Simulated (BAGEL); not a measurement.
# CH7BSi (SMILES CB[SiH3]): RI-MP2/6-311+G(d,p) (density fitting with qzvpp-jkfit)

Aim: the energy change on altering one bond length of CH7BSi at RI-MP2/6-311+G** (density fitting with qzvpp-jkfit), from 2 runs. 

The results are computed with BAGEL 1.2.2.

## 1. Starting point

CH7BSi: 10 atoms, total charge 0, spin state singlet. SMILES: `CB[SiH3]`. Geometry: relaxed at PBE0-D4/def2-TZVP.

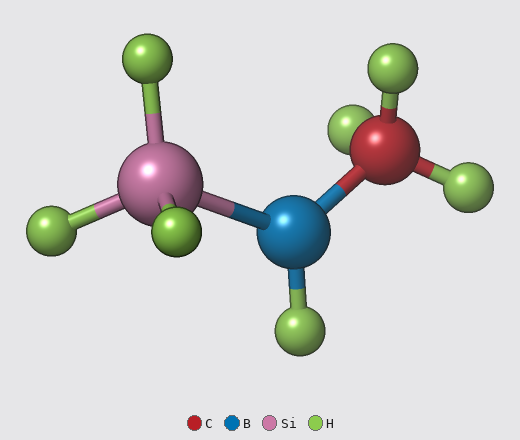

Viewed from a chosen angle; carbon red, boron blue, silicon pink, hydrogen green.

## 2. A single-point energy at RI-MP2/6-311+G(d,p) (density fitting with qzvpp-jkfit)

File input.json:

```json
{ "bagel" : [

{
  "title" : "molecule",
  "basis" : "6-311+gss.json",
  "df_basis" : "qzvpp-jkfit",
  "angstrom" : true,
  "geometry" : [
    { "atom" : "C", "xyz" : [      -1.087900,       0.975000,      -0.576900 ] },
    { "atom" : "B", "xyz" : [       0.112000,       0.000300,      -0.689900 ] },
    { "atom" : "Si", "xyz" : [       1.014100,      -0.883100,       0.884800 ] },
    { "atom" : "H", "xyz" : [      -1.958400,       0.307500,      -0.716200 ] },
    { "atom" : "H", "xyz" : [      -1.157900,       1.712200,      -1.380000 ] },
    { "atom" : "H", "xyz" : [      -1.228600,       1.454100,       0.393400 ] },
    { "atom" : "H", "xyz" : [       0.516800,      -0.288200,      -1.783700 ] },
    { "atom" : "H", "xyz" : [       1.154200,      -2.354100,       0.685500 ] },
    { "atom" : "H", "xyz" : [       0.324900,      -0.654200,       2.186700 ] },
    { "atom" : "H", "xyz" : [       2.393700,      -0.320800,       0.999300 ] }
  ]
},

{
  "title" : "hf"
},

{
  "title" : "mp2",
  "ncore" : 7
}

]}
```

The basis set 6-311+G** is read from a file made from the Basis Set Exchange's data (not shown).

Launch:

```sh
$ BAGEL_NUM_THREADS=1 BAGEL input.json > input.out
```

The program printed:

```text
* using 1 threads per process

  ===============================================================
  ===============================================================

  *** Geometry ***

  { "atom" : "C", "xyz" : [     -2.055833,      1.842483,     -1.090183 ] },
  { "atom" : "B", "xyz" : [      0.211649,      0.000567,     -1.303722 ] },
  { "atom" : "Si", "xyz" : [      1.916371,     -1.668817,      1.672030 ] },
  { "atom" : "H", "xyz" : [     -3.700840,      0.581091,     -1.353422 ] },
  { "atom" : "H", "xyz" : [     -2.188114,      3.235589,     -2.607822 ] },
  { "atom" : "H", "xyz" : [     -2.321718,      2.747851,      0.743418 ] },
  { "atom" : "H", "xyz" : [      0.976610,     -0.544619,     -3.370704 ] },
  { "atom" : "H", "xyz" : [      2.181122,     -4.448604,      1.295407 ] },
  { "atom" : "H", "xyz" : [      0.613972,     -1.236259,      4.132264 ] },
  { "atom" : "H", "xyz" : [      4.523437,     -0.606224,      1.888403 ] },

  Number of auxiliary basis functions:      404

  Since a DF basis is specified, we compute 2- and 3-index integrals:
    o Being stored without compression. Storage requirement is 0.043 GB

  Number of basis functions:      116
  Number of electrons      :       32

    * METHOD: MOLECULE                             0.20

  *** RHF ***

  === Nuclear Repulsion ===
    91.0613288949

      * DIIS with orbital gradients will be used.

  === RHF iteration (6-311+gss.json) ===
      0       -355.40099940          0.01797305           0.05
      1       -355.52981175          0.00781511           0.05
      2       -355.55296080          0.00151895           0.05
      3       -355.55486390          0.00018623           0.05
      4       -355.55490362          0.00005826           0.05
      5       -355.55490677          0.00001311           0.05
      6       -355.55490697          0.00000401           0.05
      7       -355.55490699          0.00000135           0.05
      8       -355.55490699          0.00000050           0.05
      9       -355.55490699          0.00000015           0.05
     10       -355.55490699          0.00000005           0.05
     11       -355.55490699          0.00000001           0.05
     12       -355.55490699          0.00000001           0.05
    * SCF iteration converged.

    * Permanent dipole moment:
           (    0.333178,    -0.214721,     0.208707) a.u.

    * METHOD: HF                                   0.88

  *** RHF ***

  === Nuclear Repulsion ===
    91.0613288949

      * DIIS with orbital gradients will be used.

  === RHF iteration (6-311+gss.json) ===
      0       -355.55490699          0.00000000           0.05
    * SCF iteration converged.

    * Permanent dipole moment:
           (    0.333178,    -0.214721,     0.208707) a.u.

  === DF-MP2 calculation ===

    * freezing 7 orbitals
    * 3-index integral transformation done
    * assembly done

      MP2 correlation energy:   -0.3492890165      0.04

      MP2 total energy:       -355.9041960099

    * METHOD: MP2                                  0.17

  ===============================================================
```

Wall time 1.4 s (1 thread of Arm Neoverse V1, shared host); peak memory 0.13 GiB.

## 3. The distorted shape, same level

File calc.json:

```json
{ "bagel": [

{
  "title": "molecule",
  "basis": "6-311+gss.json",
  "df_basis": "qzvpp-jkfit",
  "angstrom": true,
  "geometry": [
    { "atom": "C", "xyz": [   -1.411734,    1.205796,    0.298123 ] },
    { "atom": "B", "xyz": [   -0.211834,    0.231096,    0.185123 ] },
    { "atom": "Si", "xyz": [    0.690266,   -0.652304,    1.759823 ] },
    { "atom": "H", "xyz": [   -2.282234,    0.538296,    0.158823 ] },
    { "atom": "H", "xyz": [   -1.481734,    1.942996,   -0.504977 ] },
    { "atom": "H", "xyz": [   -1.552434,    1.684896,    1.268423 ] },
    { "atom": "H", "xyz": [    0.516800,   -0.288200,   -1.783700 ] },
    { "atom": "H", "xyz": [    0.830366,   -2.123304,    1.560523 ] },
    { "atom": "H", "xyz": [    0.001066,   -0.423404,    3.061723 ] },
    { "atom": "H", "xyz": [    2.069866,   -0.090004,    1.874323 ] }
  ]
},
{ "title": "hf" },
{ "title": "mp2", "ncore": 7 }

]}
```

The basis set 6-311+G** is read from a file made from the Basis Set Exchange's data (not shown).

Launch:

```sh
$ BAGEL_NUM_THREADS=1 BAGEL calc.json > calc.out
```

The program printed:

```text
* using 1 threads per process

  ===============================================================
  ===============================================================

  *** Geometry ***

  { "atom" : "C", "xyz" : [     -2.667791,      2.278624,      0.563371 ] },
  { "atom" : "B", "xyz" : [     -0.400308,      0.436708,      0.349832 ] },
  { "atom" : "Si", "xyz" : [      1.304414,     -1.232676,      3.325583 ] },
  { "atom" : "H", "xyz" : [     -4.312797,      1.017232,      0.300132 ] },
  { "atom" : "H", "xyz" : [     -2.800071,      3.671730,     -0.954268 ] },
  { "atom" : "H", "xyz" : [     -2.933675,      3.183992,      2.396972 ] },
  { "atom" : "H", "xyz" : [      0.976610,     -0.544619,     -3.370704 ] },
  { "atom" : "H", "xyz" : [      1.569164,     -4.012463,      2.948961 ] },
  { "atom" : "H", "xyz" : [      0.002014,     -0.800118,      5.785818 ] },
  { "atom" : "H", "xyz" : [      3.911480,     -0.170083,      3.541957 ] },

  Number of auxiliary basis functions:      404

  Since a DF basis is specified, we compute 2- and 3-index integrals:
    o Being stored without compression. Storage requirement is 0.043 GB

  Number of basis functions:      116
  Number of electrons      :       32

    * METHOD: MOLECULE                             0.20

  *** RHF ***

  === Nuclear Repulsion ===
    88.9607230064

      * DIIS with orbital gradients will be used.

  === RHF iteration (6-311+gss.json) ===
      0       -355.27954221          0.01738646           0.05
      1       -355.40952997          0.00767822           0.05
      2       -355.43283318          0.00159355           0.05
      3       -355.43526932          0.00023014           0.05
      4       -355.43532745          0.00008499           0.05
      5       -355.43533397          0.00001948           0.05
      6       -355.43533447          0.00000590           0.05
      7       -355.43533452          0.00000190           0.05
      8       -355.43533453          0.00000070           0.05
      9       -355.43533453          0.00000025           0.05
     10       -355.43533453          0.00000009           0.05
     11       -355.43533453          0.00000004           0.05
     12       -355.43533453          0.00000001           0.05
     13       -355.43533453          0.00000000           0.05
    * SCF iteration converged.

    * Permanent dipole moment:
           (    0.672143,    -0.437538,    -0.830840) a.u.

    * METHOD: HF                                   0.92

  *** RHF ***

  === Nuclear Repulsion ===
    88.9607230064

      * DIIS with orbital gradients will be used.

  === RHF iteration (6-311+gss.json) ===
      0       -355.43533453          0.00000000           0.05
    * SCF iteration converged.

    * Permanent dipole moment:
           (    0.672143,    -0.437538,    -0.830840) a.u.

  === DF-MP2 calculation ===

    * freezing 7 orbitals
    * 3-index integral transformation done
    * assembly done

      MP2 correlation energy:   -0.3539237660      0.04

      MP2 total energy:       -355.7892582930

    * METHOD: MP2                                  0.17

  ===============================================================
```

It took 1.5 s on 1 thread of Arm Neoverse V1, shared host; peak memory 0.13 GiB.

## 4. Results

At RI-MP2/6-311+G** (density fitting with qzvpp-jkfit), 7 core orbitals frozen:

| quantity | value |
| --- | --- |
| first shape: total energy | -355.90420 Eh |
| first shape: correlation energy (7 core orbitals frozen) | -349.3 mEh |
| distorted shape: total energy | -355.78926 Eh |
| distorted shape: correlation energy (7 core orbitals frozen) | -353.9 mEh |
| energy change with the B2–H7 bond stretched from 1.201 to 2.163 Å | 3.128 eV |

What this shows: One bond (distorted shape) is far stretched, which a spin-restricted single reference describes badly; perturbation theory on it can break down and give far too much correlation. With the B2–H7 bond stretched from 1.201 to 2.163 Å the energy rises by 3.13 eV (302 kJ/mol). The first shape isn't relaxed at this level, so the change isn't measured from a minimum. A restricted reference can't describe the breaking bond well at this length.
